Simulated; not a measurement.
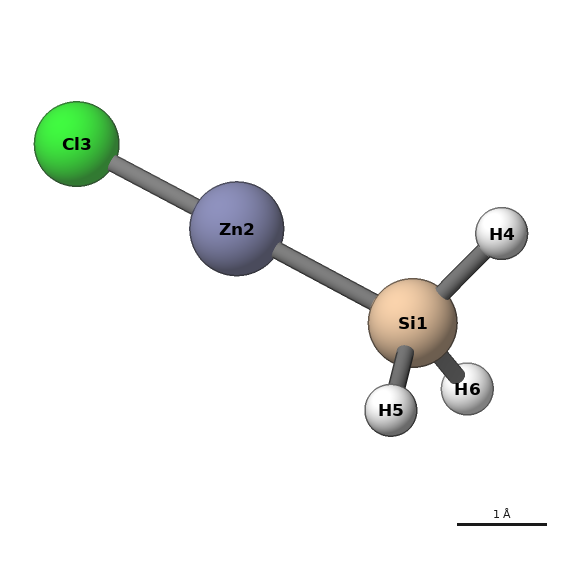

The view is orthographic, and the bar gives the scale. The computed structure is the end point of a PBE-D4/def2-SVP optimisation. No frequency run is at hand to confirm it as a minimum.

Reconstruct the coordinates (Å) as seen: x to the right, y up, z towards the viewer, origin at the mean of the atomic positions.

```xyz
6
ClH3SiZn
Si   0.73  -0.39   0.24
Zn  -1.25   0.67  -0.41
Cl  -3.06   1.63  -0.99
H    1.74   0.62   0.73
H    0.49  -1.38   1.35
H    1.35  -1.14  -0.92
```

The run behind this (6 atoms in its input) took 24 s on 2 threads of Arm Neoverse V2. The host was shared, and the program was a development build.
